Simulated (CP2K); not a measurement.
**C2H3F3 (1,1,2-trifluoroethane): PBE/DZVP-MOLOPT-SR-GTH (core potential)**

What is the vertical singlet–triplet gap of C2H3F3 (1,1,2-trifluoroethane) at PBE/DZVP-MOLOPT-SR-GTH (core potential)? 

The calculation is run with CP2K 2026.2.

1 further run of the same task is left out (set aside as unsound or not needed).

## 1. The structure to begin with

C2H3F3 has 8 atoms, charge 0, and is taken as a singlet. SMILES: `FCC(F)F`. Geometry: relaxed at PBE0-D4/def2-TZVP. This is one conformer, not always the lowest.

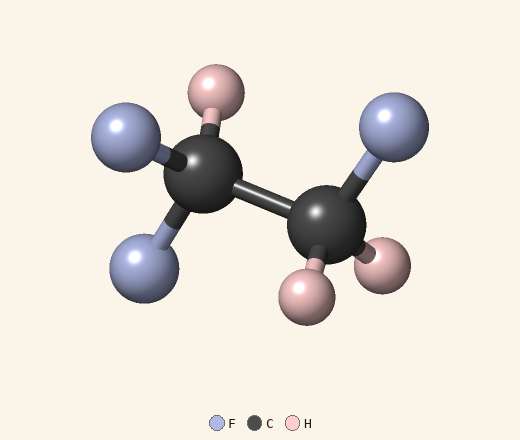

The structure, seen from a chosen angle (fluorine light blue, carbon dark grey, hydrogen pink).

## 2. A single-point energy at PBE/DZVP-MOLOPT-SR-GTH (core potential)

The input, calc.inp:

```
&FORCE_EVAL
   METHOD QS
   &DFT
      BASIS_SET_FILE_NAME BASIS_MOLOPT
      POTENTIAL_FILE_NAME GTH_POTENTIALS
      &QS
         METHOD GPW
         EPS_DEFAULT 1.0E-10
      &END
      &MGRID
         CUTOFF 400
         REL_CUTOFF 50
         NGRIDS 4
      &END
      &POISSON
         PERIODIC NONE
         POISSON_SOLVER MULTIPOLE
      &END
      &SCF
         SCF_GUESS ATOMIC
         EPS_SCF 1.0E-06
         MAX_SCF 80
         ADDED_MOS 3
         &DIAGONALIZATION
            ALGORITHM STANDARD
         &END
         &MIXING
            METHOD DIRECT_P_MIXING
            ALPHA 0.4
         &END
      &END
      &XC
         &XC_FUNCTIONAL PBE
         &END
      &END
      &PRINT
         &MOMENTS
            PERIODIC F
            REFERENCE COM
            MAX_MOMENT 1
         &END
         &MO ON
            ENERGIES T
            OCCUPATION_NUMBERS T
            NDIGITS 6
            &EACH
               QS_SCF 0
            &END
            ADD_LAST NUMERIC
         &END
         &HIRSHFELD OFF
         &END
      &END
   &END
   &SUBSYS
      &CELL
         ABC 9.2 9.5 9.7
         PERIODIC NONE
      &END
      &COORD
         UNIT bohr
         F     -2.1595790    -1.2869035     2.1979405
         C     -0.3556465     0.3686856     1.3451071
         C      0.3267336    -0.2879943    -1.3441622
         F      1.5575123    -2.5242962    -1.4295778
         F      1.9118359     1.5185839    -2.2340342
         H      1.3260208     0.2246884     2.5369573
         H     -1.1121038     2.2894032     1.4121923
         H     -1.3205406    -0.4100706    -2.5898697
      &END
      &TOPOLOGY
         &CENTER_COORDINATES
         &END
      &END
      &KIND F
         BASIS_SET DZVP-MOLOPT-SR-GTH-q7
         POTENTIAL GTH-PBE-q7
      &END
      &KIND C
         BASIS_SET DZVP-MOLOPT-SR-GTH-q4
         POTENTIAL GTH-PBE-q4
      &END
      &KIND H
         BASIS_SET DZVP-MOLOPT-SR-GTH-q1
         POTENTIAL GTH-PBE-q1
      &END
   &END
&END
&GLOBAL
   PROJECT_NAME calc
   RUN_TYPE ENERGY
   PRINT_LEVEL MEDIUM
&END
```

Run with:

```console
$ OMP_NUM_THREADS=1 cp2k.psmp -i calc.inp > calc.out 2>&1
```

What it wrote:

```text
CP2K| version string:                                       CP2K version 2026.2
[...]
 GLOBAL| Method name                                                        CP2K
[...]
 GLOBAL| Run type                                                         ENERGY
[...]
 DFT| Spin restricted Kohn-Sham (RKS) calculation                            RKS
 DFT| Multiplicity                                                             1
[...]
 DFT| Charge                                                                   0
[...]
 FUNCTIONAL| PBE:
 QS| Method:                                                                 GPW
[...]
 QS| Density cutoff [a.u.]:                                                200.0
[...]
 QS| Relative density cutoff [a.u.]:                                        25.0
[...]
                             - Atoms:                                          8
[...]
                             - Spherical basis functions:                     80
[...]
 Number of electrons:                                                         32
[...]
     1 P_Mix/Diag. 0.40E+00    1.1     0.95530568       -85.5218856958 -8.55E+01
[...]
    13 DIIS/Diag.  0.23E-05    1.2     0.00000051       -85.8856439517 -6.22E-12
  *** SCF run converged in    13 steps ***
[...]
  Overlap energy of the core charge distribution:               0.00000086896725
  Self energy of the core charge distribution:               -223.83873589722714
  Core Hamiltonian energy:                                     64.37324372064441
  Hartree energy:                                              92.16241482066511
  Exchange-correlation energy:                                -18.58256746477276
  Total energy:                                               -85.88564395172313
[...]
                     Mulliken Population Analysis
 #  Atom  Element  Kind  Atomic population                           Net charge
       1     F        1          7.167153                             -0.167153
       2     C        2          4.014677                             -0.014677
       3     C        2          3.827515                              0.172485
       4     F        1          7.139540                             -0.139540
       5     F        1          7.148471                             -0.148471
       6     H        3          0.900783                              0.099217
       7     H        3          0.901964                              0.098036
       8     H        3          0.899898                              0.100102
 # Total charge                             32.000000                  0.000000
[...]
  Dipole moment [Debye]
    X= -0.5397507E+00 Y=  0.1306189E+01 Z=  0.2137988E+00  Total=      1.4293952
 ENERGY| Total FORCE_EVAL ( QS ) energy [hartree]            -85.885643951723125
[...]
```

It took 17 s on 1 thread of Arm Neoverse V1, shared host; peak memory 0.72 GiB.

## 3. The triplet

The input, molecule.xyz:

```xyz
8

F     -1.142800    -0.681000     1.163100
C     -0.188200     0.195100     0.711800
C      0.172900    -0.152400    -0.711300
F      0.824200    -1.335800    -0.756500
F      1.011700     0.803600    -1.182200
H      0.701700     0.118900     1.342500
H     -0.588500     1.211500     0.747300
H     -0.698800    -0.217000    -1.370500
```

The input, qs.inp:

```
&GLOBAL
  PROJECT qs
  RUN_TYPE ENERGY
  PRINT_LEVEL MEDIUM
&END
&FORCE_EVAL
  METHOD QS
  &DFT
    BASIS_SET_FILE_NAME BASIS_MOLOPT
    POTENTIAL_FILE_NAME GTH_POTENTIALS
    MULTIPLICITY 3
    UKS T
    # Quickstep
    &QS
      METHOD GPW
      EPS_DEFAULT 1.0E-10
    &END
    # real-space grids
    &MGRID
      CUTOFF 400
      REL_CUTOFF 50
      NGRIDS 4
    &END
    &POISSON
      PERIODIC NONE
      POISSON_SOLVER MULTIPOLE
    &END
    # self-consistent field
    &SCF
      SCF_GUESS ATOMIC
      EPS_SCF 1.0E-06
      MAX_SCF 50
      &OT
        MINIMIZER DIIS
        PRECONDITIONER FULL_SINGLE_INVERSE
      &END
      &OUTER_SCF
        EPS_SCF 1.0E-06
        MAX_SCF 8
      &END
    &END
    &XC
      &XC_FUNCTIONAL PBE
      &END
    &END
    &PRINT
      &MOMENTS
        PERIODIC F
        REFERENCE COM
        MAX_MOMENT 1
      &END
      &MO_CUBES
        NLUMO 3
        NHOMO -1
        WRITE_CUBE F
      &END
      &HIRSHFELD OFF
      &END
    &END
  &END
  &SUBSYS
    # box in angstrom
    &CELL
      ABC 9.2 9.5 9.7
      PERIODIC NONE
    &END
    &TOPOLOGY
      COORD_FILE_NAME molecule.xyz
      COORD_FILE_FORMAT XYZ
      &CENTER_COORDINATES
      &END
    &END
    &KIND F
      BASIS_SET DZVP-MOLOPT-SR-GTH-q7
      POTENTIAL GTH-PBE-q7
    &END
    &KIND C
      BASIS_SET DZVP-MOLOPT-SR-GTH-q4
      POTENTIAL GTH-PBE-q4
    &END
    &KIND H
      BASIS_SET DZVP-MOLOPT-SR-GTH-q1
      POTENTIAL GTH-PBE-q1
    &END
  &END
&END
```

Run with:

```console
$ OMP_NUM_THREADS=1 cp2k.psmp -i qs.inp -o qs.out
```

What it wrote:

```text
CP2K| version string:                                       CP2K version 2026.2
[...]
 GLOBAL| Method name                                                        CP2K
[...]
 GLOBAL| Run type                                                         ENERGY
[...]
 DFT| Spin unrestricted (spin-polarized) Kohn-Sham calculation               UKS
 DFT| Multiplicity                                                             3
[...]
 DFT| Charge                                                                   0
[...]
 FUNCTIONAL| PBE:
 QS| Method:                                                                 GPW
[...]
 QS| Density cutoff [a.u.]:                                                200.0
[...]
 QS| Relative density cutoff [a.u.]:                                        25.0
[...]
                             - Atoms:                                          8
[...]
                             - Spherical basis functions:                     80
[...]
 Number of electrons:                                                         17
[...]
     1 OT DIIS     0.80E-01    1.7     0.07697483       -82.5744699399 -8.26E+01
[...]
    11 OT DIIS     0.80E-01    1.9     0.00000099       -85.5831602092 -8.85E-10
  *** SCF run converged in    11 steps ***
[...]
  Overlap energy of the core charge distribution:               0.00000086896674
  Self energy of the core charge distribution:               -223.83873589722714
  Core Hamiltonian energy:                                     64.54613196684539
  Hartree energy:                                              92.23703932079212
  Exchange-correlation energy:                                -18.52759646854570
  Total energy:                                               -85.58316020916858
[...]
                     Mulliken Population Analysis
 #  Atom  Element  Kind  Atomic population (alpha,beta) Net charge  Spin moment
       1     F        1         3.652780     3.357469    -0.010248     0.295311
       2     C        2         2.394619     1.793387    -0.188007     0.601232
       3     C        2         2.270402     1.720053     0.009546     0.550349
       4     F        1         3.600164     3.466048    -0.066212     0.134116
       5     F        1         3.604959     3.410204    -0.015163     0.194755
       6     H        3         0.485619     0.426768     0.087613     0.058851
       7     H        3         0.485055     0.433411     0.081535     0.051644
       8     H        3         0.506403     0.392660     0.100937     0.113742
 # Total charge and spin       17.000000    15.000000     0.000000     2.000000
[...]
  Dipole moment [Debye]
    X= -0.3742736E+00 Y=  0.6384724E+00 Z= -0.1920834E+00  Total=      0.7646069
[...]
 HOMO - LUMO gap [eV] :    0.671773
 ENERGY| Total FORCE_EVAL ( QS ) energy [hartree]            -85.583160209168582
[...]
```

Wall time 2 min (1 thread of Arm Neoverse V1, shared host); peak memory 0.92 GiB.

## 4. What came out

Level: PBE/DZVP-MOLOPT-SR-GTH (core potential).

```
                                        quantity         value
                           singlet: total energy  -85.88564 Eh
                          singlet: dipole moment        1.43 D
                            singlet: HOMO energy      -7.95 eV
                            singlet: LUMO energy       0.62 eV
                          singlet: HOMO–LUMO gap       8.57 eV
                           triplet: total energy  -85.58316 Eh
                          triplet: dipole moment        0.76 D
     triplet: HOMO energy (highest over α and β)       0.11 eV
                                   triplet: ⟨S²⟩         2.002
vertical energy of the triplet above the singlet      8.231 eV
```

In words: At this shape the triplet lies 8.23 eV (190 kcal/mol) above the singlet.
